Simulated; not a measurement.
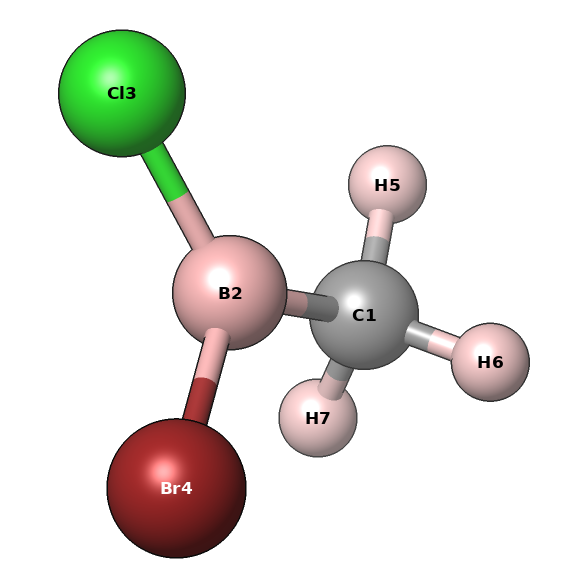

Figure made from data computed with an electronic-structure code.

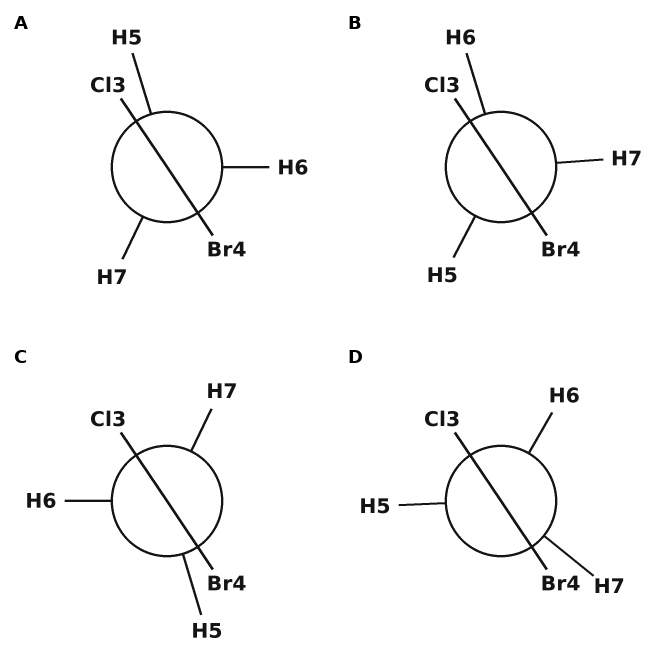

Distant atoms are faded towards the background colour. Bonds that would overlap in a projection are set slightly apart. Geometry: moved along internal coordinates away from the minimum.

Which Newman projection shows the view along B2–C1, with B2 in front?

Answer. A. The torsion angle Br4–B2–C1–H5 is −178°, antiperiplanar (anti).

Cost: the run behind this (7 atoms in its input) needed 1.4 s of wall time on 4 threads (processor not recorded). The program was a development build.
